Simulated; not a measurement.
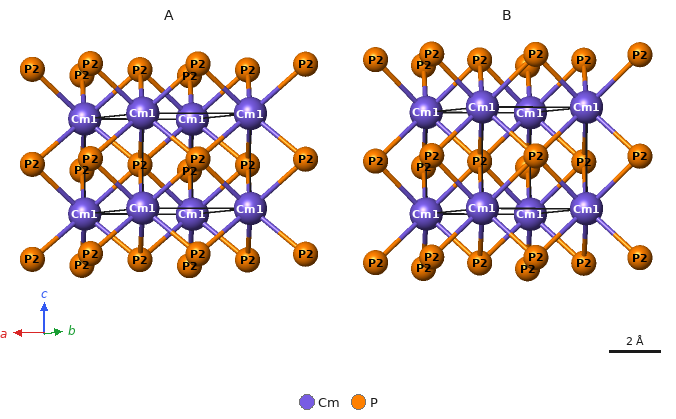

Two geometries of a crystal of CmP (built on the WC type) (coarse preliminary run), drawn at one scale. One is the start of a relaxation, the other its converged end. Style: ball-and-stick. Shown: the cell of the calculation, from a free direction.

Method: DFT LDA, scalar-relativistic, plane waves, PAW. Settings: plane-wave cutoff 420 eV; k-point mesh 6 × 6 × 6; occupations gaussian; smearing width 0.05 eV; collinear spin; cell relaxed at fixed volume; force threshold 0.04 eV/Å; at most 40 steps.

**Which of the two is the end point?**

Structure A is the relaxed one. The energy falls by 63.5 meV per atom in 2 accepted moves (3 points after the start). All forces vanish by symmetry, so only the cell relaxes. Pressure: −14.00 GPa at the start and −13.39 GPa at the end. The SCF was repeated once at an unchanged geometry on a basis and grid sized afresh for the cell, which shifted the energy by 0.1 meV per atom at most. No atom moves by more than 0.005 Å relative to the cell. The drawn cell changes at constant volume: a = b 4.137 → 4.276 Å (+3.4 %), c 4.037 → 3.779 Å (−6.4 %). Near-neighbour distances that change, for instance: Cm1–P2 3.127 → 3.109 Å. Bond angles that change, for instance: P2–Cm1–P2 80.4° → 74.9°, Cm1–P2–Cm1 80.4° → 74.9°, Cm1–P2–Cm1 82.8° → 86.9°. The space group stays P-6m2 (No. 187). The run may lie on a higher electronic state than the lowest, so the end point isn't shown to be the ground-state structure.

The LDA fixed-volume relaxation behind this (2 atoms in its input) took 14 s (wall time) on 4 threads (processor not recorded). Command: `dft run input.yaml --threads 4 --pin off --max-ram 4096MiB --backend cpu --events-out ev --progress --plain --runs-dir out`. The program was a development build.
